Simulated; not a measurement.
# CH5ClO3Si (SMILES OC(O)(Cl)O[SiH3]): what the fields show

Input

```
crystal:
  periodic: [false, false, false]
  atoms:
    - { symbol: O, position_ang: [0.8596, -1.6237, 1.2352] }
    - { symbol: C, position_ang: [0.4887, -0.7236, 0.1528] }
    - { symbol: O, position_ang: [-0.4857, -1.4138, -0.6247] }
    - { symbol: Cl, position_ang: [2.0668, -0.5447, -0.7829] }
    - { symbol: O, position_ang: [0.0759, 0.5053, 0.6562] }
    - { symbol: Si, position_ang: [-0.7716, 1.5896, -0.2736] }
    - { symbol: H, position_ang: [1.7978, -1.6825, 1.1256] }
    - { symbol: H, position_ang: [-0.8718, -1.9074, 0.0717] }
    - { symbol: H, position_ang: [-0.867, 2.8904, 0.4771] }
    - { symbol: H, position_ang: [-0.0731, 1.792, -1.5386] }
    - { symbol: H, position_ang: [-2.1542, 1.0615, -0.4782] }
basis:
  gaussian: { orbitals: def2-SVP }
hamiltonian:
  xc: r2scan
  dispersion: d4
relax:
  f_tol: 0.015
  max_steps: 40
output:
  orbitals: {}
```

Launched as:

```sh
dft run input.yaml --threads 2 --pin off --max-ram 3072MiB --backend cpu --events-out ev --progress --plain --runs-dir out
```

The fields are those of the relaxed geometry.

Computed with RKS r2SCAN-D4/def2-SVP.

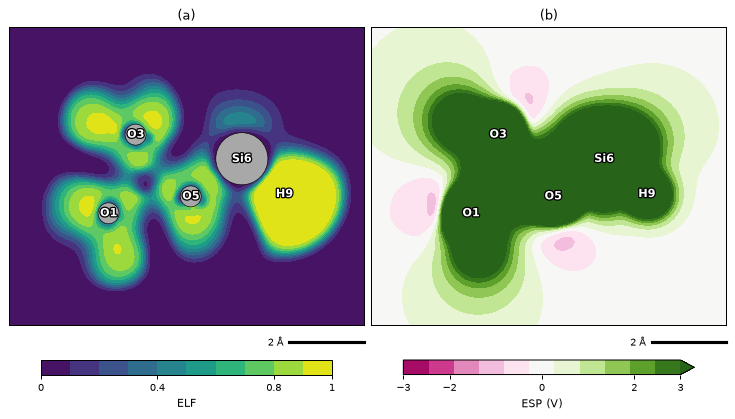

Figure 1. (a) ELF; (b) molecular electrostatic potential on the plane of atoms O5, Si6 and H9. Grey discs cover the atomic cores in the ELF map.

Describe what can be read from this map.

Answer.
- Atoms in the plane: O, Si and H.
- Si–O (1.71 Å): the ELF peaks at about 0.90 between the atoms: a polar covalent bond.
- Si–H (1.48 Å): the ELF climbs to about 1 towards the hydrogen, as it does in any bond to H.
- The ELF also peaks beside O5, O1 and O3, away from the bonds: lone-pair regions.
- In this plane, outside the dense part of the molecule, the potential is most negative (−1.0 V) near O5.

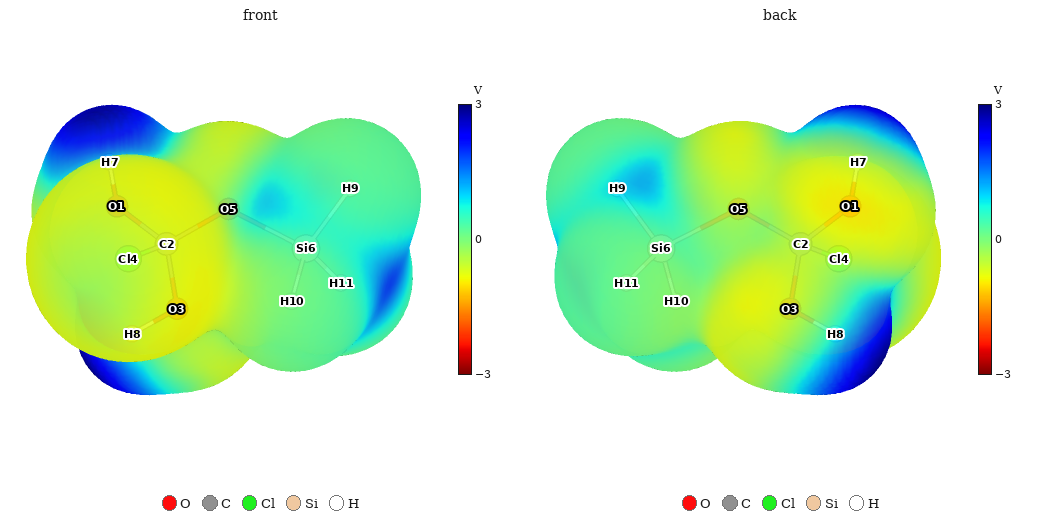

Figure 2. The electrostatic potential painted on the density surface at 0.002 e/bohr³, seen from the front and from behind; the colour scale runs from red (negative) to blue (positive).

Describe the electrostatic potential map.

Answer. The most negative region (about −0.9 V) lies over O1 and Cl4, the most positive (about +2.9 V) over H7 and H8.

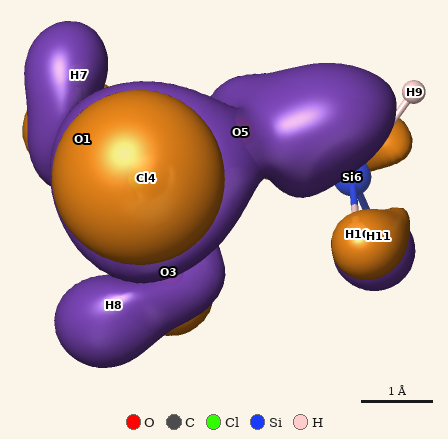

Figure 3. The LUMO at ±0.06 Å⁻³ᐟ² (orange and purple are the two phases), seen at a tilt.

What is the character of this orbital?

Answer. Its weight (Hirshfeld) is mainly on C2 (about 35 %), Cl4 (about 35 %), O3 (about 5 %) and O1 (about 5 %). Its energy is −0.46 eV.

Cost: the r2SCAN-D4/def2-SVP relaxation behind this (11 atoms in its input) took 39 s of wall time on 2 threads of Intel Xeon 6975P-C (Granite Rapids), with a peak memory of 0.21 GiB. The host was shared with other jobs. The program was a development build.
